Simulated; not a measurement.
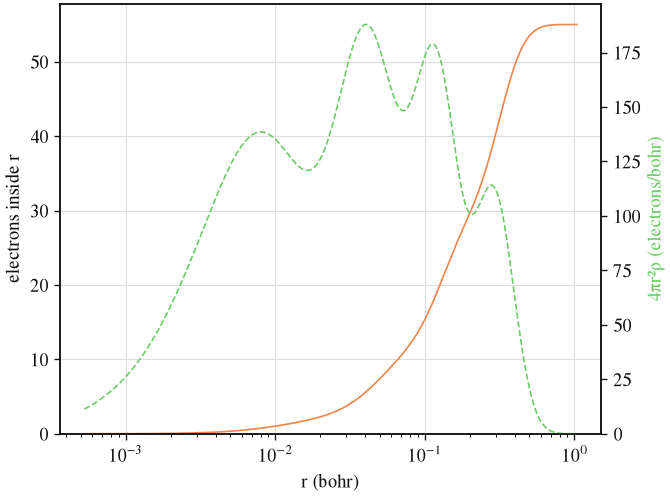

The americium ion Am⁴⁰⁺ in the configuration [Kr] 4d10 4f9 (high spin). All numbers are computed, not measured: scalar-relativistic Kohn-Sham, PBE, spin-polarised, spherical densities, finite nucleus (the in-house radial solver).

```
Z 95
configuration [Kr] 4d10 4f9
relativity scalar-relativistic
functional pbe,pbe
spin polarised
nucleus finite rms 5.9048 fm
c 137.035999084
```

The plot shows the number of electrons inside radius r (solid) and the radial density 4πr²ρ (dashed).

Describe it and give its main numbers.

Answer. The count levels off at 55 electrons. Half of them lie within 0.180 bohr, 90 % within 0.401 bohr and 99 % within 0.573 bohr. The radial density has minima at 0.0165, 0.0720 and 0.207 bohr, where the count stands at 1.8, 10.9 and 30.3; these part the shells that the density resolves.

Time and hardware: the run behind this took 0.21 s on one thread (processor not recorded).
